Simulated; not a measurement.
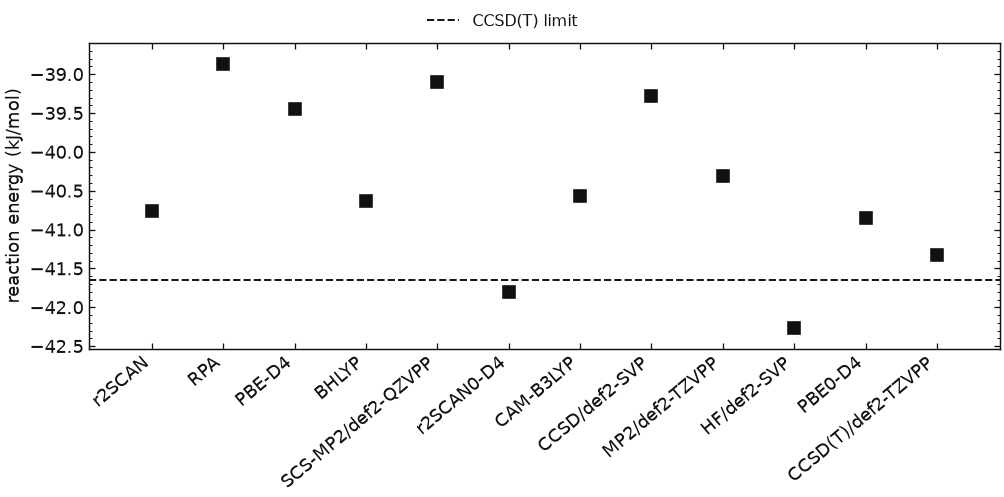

Electronic reaction energy of CH₃FS₂ (FC(S)S) + SiH₄ ([SiH4]) → CH₅FSSi (FC([SiH3])S) + H₂S (S) (SMILES in brackets) at several levels (functionals in def2-TZVPP unless a basis is named), isolated molecules at PBE0-D4 triple-zeta geometries, minima by their frequencies, no zero-point or thermal terms. The line is frozen-core CCSD(T) at the basis limit (MP2 extrapolated from triple and quadruple zeta, plus CCSD(T) less MP2 in a smaller set). RPA holds a correlation term that converges slowly with the basis, so part of the distance to the limit is basis error. No dispersion term is added to r2SCAN, BHLYP and CAM-B3LYP. The distance of SCS-MP2/def2-QZVPP, CCSD/def2-SVP, MP2/def2-TZVPP, HF/def2-SVP and CCSD(T)/def2-TZVPP to the limit includes basis error.

What range do the values span, the line included?

Answer. From −42.3 kJ/mol (HF/def2-SVP) to −38.9 kJ/mol (RPA).

Which level comes closest to the line (CCSD(T) limit), and which misses most?

Answer. Closest r2SCAN0-D4 (−41.8 kJ/mol), against −41.6 kJ/mol; farthest RPA (−38.9 kJ/mol).
